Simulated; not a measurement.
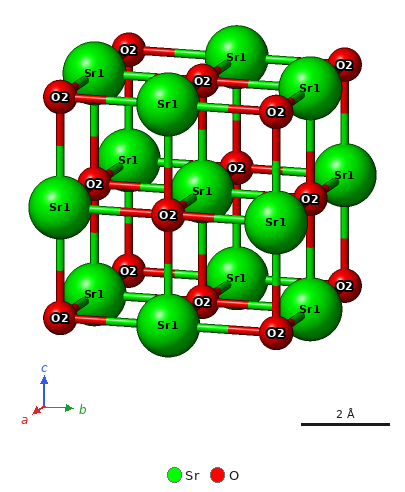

Fig. 1: The structure (ball-and-stick view of the cell 4 times as large as that of the calculation, set on its symmetry axes, seen slightly off an axis; atoms are numbered from 1 in the order of the input). An atom can appear more than once, as a periodic image.

**Run report: SrO, single-point calculation**

SrO (Fm-3m, 2 atoms in the cell), computed with DFT PBE + D3(BJ) with three-body term, scalar-relativistic, plane waves, PAW, no spin polarisation.

It belongs to a series of runs on one base structure; here: volume 17.061 Å³/atom. Figures and captions count atoms from 1; the log counts them from 0 in places.

## Input file
```yaml
crystal:
  lattice:
    - [0.0, 2.5743516299, 2.5743516299]
    - [2.5743516299, 0.0, 2.5743516299]
    - [2.5743516299, 2.5743516299, 0.0]
  atoms:
    - { symbol: Sr, position: [0.5, 0.5, 0.5] }
    - { symbol: O, position: [0.0, 0.0, 0.0] }
basis:
  ecutwfc: 420
  ecutrho_ratio: 4
kpoints:
  mp_grid: { grid: [8, 8, 8] }
hamiltonian:
  xc: pbe
  dispersion: d3bjatm
scf:
  occupations: { method: gaussian, width: 0.05 }
output:
  forces: true
  stress: true
  eigenvalues: true
```

Launch command:
```bash
dft run input.yaml --threads 4 --pin off --max-ram 8192MiB --backend cpu --events-out ev --progress --plain --runs-dir out
```

## Log
```
Engine: dft, aarch64-unknown-linux-gnu
Pseudopotentials: kind: paw
Pseudopotential: Sr, paw, valence charge 10, recommended cutoff 420 eV (normal), Sr.paw
Pseudopotential: O, paw, valence charge 6, recommended cutoff 420 eV (normal), O.paw
Functional definition: PBE
  parameter kappa = 0.804
  parameter beta = 0.06672455060314922
  exchange = pbe_x(kappa = kappa, mu = beta*pi^2/3)
  correlation = pbe_c(beta = beta)
Crystal: 2 atoms, lattice volume = 34.122 Å³
Basis set: ecut = 420 eV, 645 PW (Γ), exchange–correlation on 50×50×50 points (8 copies of the dense FFT grid, shifted against one another)
Bands: 12, of which v1, the nominal top of the filled ones, is band 8 counted from 1 (7 counted from 0)
Symmetry: 48 space group operations
Space group: Fm-3m (ITA 225), of the structure as read, at distance tolerance 3.2e-5 Å
k-points: 29 of 512
Non-local potential: Sr, projectors of the file, l = 0: 3, l = 1: 2, l = 2: 2
Non-local potential: O, projectors of the file, l = 0: 2, l = 1: 2, l = 2: 1
PAW form: soft (Blöchl's): semilocal exchange-correlation on the pseudo side does not see the compensation charge
PAW one-centre angular grid: Sr, 110 points (default); XC on 64 Gauss nodes
PAW one-centre angular grid: O, 110 points (default); XC on 64 Gauss nodes
Initial density: superposition of atomic densities (neutral atoms: chi_scale 0, normalization atom), corrected by the library's trained network
Initial wavefunctions: pseudopotential atomic-orbital guess
Functional: x = pbe(κ = 0.804, μ = 0.2195149727645171), c = pbe(β = 0.06672455060314922)
SCF iter   1: F=—  HF=-4115.080998 eV  |F-HF|=—  |Δ(HF+E_count)|=         —  Δρ=3.69e-4  dr2=8.67e-6  ethr=1.77e-3  ⟨swp⟩=8.3  Hψ=2743  notcnv=0
preconditioner: auto → none  [insulator: Δε(μ)=3.305 eV  Ē_g=16.177 eV  σ=0.050 eV  W_gap=1.00  n_scr=8 (ndim 8)  ℏωp=23.8 eV  f_vac=0.000  D(μ)=0.00/eV (n_scr^D=0)  ε∞_Penn≈3.2]
SCF iter   2: F=—  HF=-4115.081928 eV  |F-HF|=—  |Δ(HF+E_count)|=   9.30e-4  Δρ=3.78e-4  dr2=5.13e-5  ethr=5.42e-8  ⟨swp⟩=4.2  Hψ=1171  notcnv=0
SCF iter   3: F=—  HF=-4115.081960 eV  |F-HF|=—  |Δ(HF+E_count)|=   3.19e-5  Δρ=1.40e-4  dr2=3.70e-6  ethr=5.42e-8  ⟨swp⟩=2.9  Hψ=632  notcnv=0
SCF iter   4: F=—  HF=-4115.081980 eV  |F-HF|=—  |Δ(HF+E_count)|=   1.94e-5  Δρ=5.39e-5  dr2=6.55e-7  ethr=2.31e-8  ⟨swp⟩=3.0  Hψ=550  notcnv=0
SCF iter   5: F=—  HF=-4115.081980 eV  |F-HF|=—  |Δ(HF+E_count)|=   6.43e-7  Δρ=2.25e-5  dr2=1.73e-7  ethr=4.09e-9  ⟨swp⟩=2.0  Hψ=435  notcnv=0
SCF iter   6: F=-4115.081980 eV  HF=-4115.081980 eV  |F-HF|=2.92e-8  |Δ(HF+E_count)|=   1.31e-9  Δρ=9.04e-6  dr2=3.30e-8  ethr=6.25e-10  ⟨swp⟩=5.8  Hψ=1455  notcnv=0
SCF 1 converged in 6 iterations: F = -4115.081980 eV  dr2 = 3.30e-8
  greatest PAW one-centre occupation: 0.987 electrons in one spin orbital (limit 2), on the Sr atom at site 0 (counted from 0), in its partial waves of l = 0
SCF converged after 6 iterations
Free energy (F): -4115.081980 eV
Harris-Foulkes:  -4115.081980 eV  (|F-HF|=2.92e-8)
Internal energy: -4115.081980 eV  (E = F + TS)
E sigma→0 (E₀):  -4115.081980 eV
Fermi energy:    9.551929 eV
--- Per-component energies (eV) ---
  E_band       = -58.645607
  E_kinetic    = 423.130336
  E_local      = -865.880013  (includes V_loc(G=0)·N_el)
  E_nonlocal   = 250.174930
  E_hartree    = 234.537812
  E_xc         = -249.430737
  E_vxc        = -259.242635  (∫ρ·V_xc dr)
  E_paw        = -2852.348789  (= ΣΔE_a)
  E_vpaw       = -75.903849  (= ΣTr[D̂ρ^β])
  E_aug_tail   = 0.002400  (compensation charges beyond the density's cutoff)
  E_ewald      = -1054.807817
  E_disp       = -0.460102  (pairwise vdW)
  E_smearing   = -0.000000  (= −TS)
  E_closure    = 0.000000  (closes the sum)
  Σ components = -4115.081980   (vs F -4115.081980, Δ=0.00e0)
--- Forces (eV/Å), atoms counted from 1 ---
  atom   1  Sr    -0.00000000     0.00000000     0.00000000
  atom   2  O     -0.00000000    -0.00000000    -0.00000000
  max |Σ_I F_I| component: 3.62e-30 eV/Å
--- Stress (GPa, compression-positive) ---
        0.309574      -0.000000      -0.000000
        0.000000       0.309574       0.000000
        0.000000      -0.000000       0.309574
  P = ⅓ Tr σ = 0.3096 GPa (3.096 kbar)
--- Band table (eV; the first three rows and the last of 29) ---
  k-point 0: bands = ["-24.4257", "-7.1633", "-6.0687", "-6.0687", "-6.0687", "7.8944", "7.8944", "7.8944", "11.8740", "14.1463", "14.1463", "14.1463"]
  k-point 1: bands = ["-24.4061", "-7.5205", "-6.0808", "-6.0808", "-5.7606", "7.4486", "7.7040", "7.7040", "12.5686", "13.9857", "14.4470", "14.4470"]
  k-point 2: bands = ["-24.3583", "-8.0839", "-6.1096", "-6.1096", "-5.3164", "6.6370", "7.2918", "7.2918", "13.8931", "14.1141", "15.2658", "15.2658"]
  k-point 28: bands = ["-24.2482", "-7.8222", "-6.7348", "-6.7348", "-5.5046", "6.7929", "7.4759", "7.4759", "13.9290", "13.9290", "16.5310", "19.0290"]
```

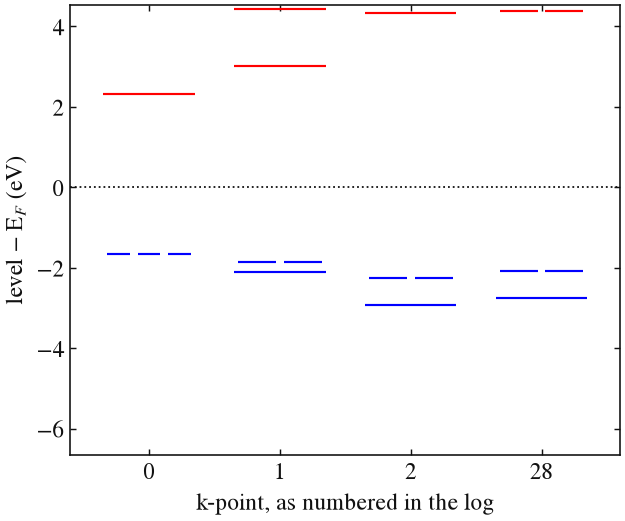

Fig. 2: Kohn–Sham levels near the Fermi level (dotted) at the few k-points that the log prints; levels within 0.02 eV of each other stand side by side. Among these points the highest filled and lowest empty levels are 3.98 eV apart; the gap on the full mesh, 3.32 eV, has an edge at a point that isn't printed.

## Summary

| quantity | value |
| --- | --- |
| outcome | converged |
| space group (tolerance 0.01 Å) | Fm-3m (225) |
| electrons treated | 16 |
| free energy | −4115.0820 eV |
| dispersion energy | −0.4601 eV |
| Fermi energy | 9.552 eV |
| gap on the k-point mesh | 3.32 eV |
| pressure | 0.31 GPa |
| largest force (length of the vector) | under 0.001 eV/Å |
| hardware | 4 threads of Arm Neoverse V1, 24 GiB of memory available, shared host |
| peak memory | 0.27 GiB |

Cost: the run behind this (2 atoms in its input) took 0.43 s of wall time on 4 threads of Arm Neoverse V1. The machine was shared, so the time is rough. The program was a development build.
